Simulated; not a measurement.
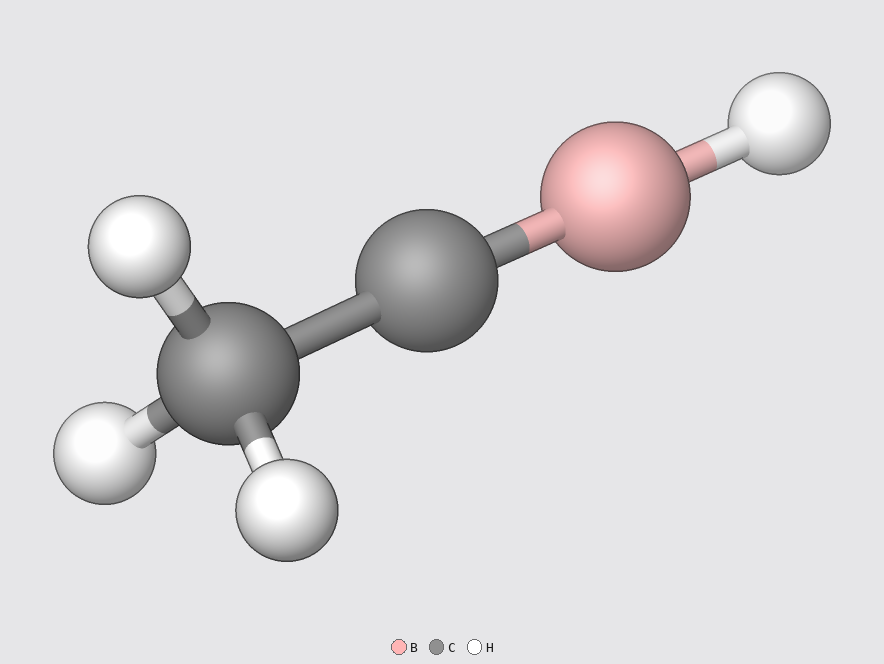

The species is neutral and a spin doublet. The computed structure is the end point of a PBE0-D4/def2-TZVP optimisation. No frequency run is at hand to confirm it as a minimum. Properties computed with UHF-CCSD(T), frozen core/def2-TZVPP.

What is the T1 diagnostic?

Answer. 0.017.

What is the ⟨S²⟩ of the determinant?

Answer. 0.771.

Time and hardware: the CCSD(T)/def2-TZVPP run behind this (7 atoms in its input) took 47 s of wall time on 2 threads of Arm Neoverse V1. The host was shared, so the time is rough. The program was a development build.
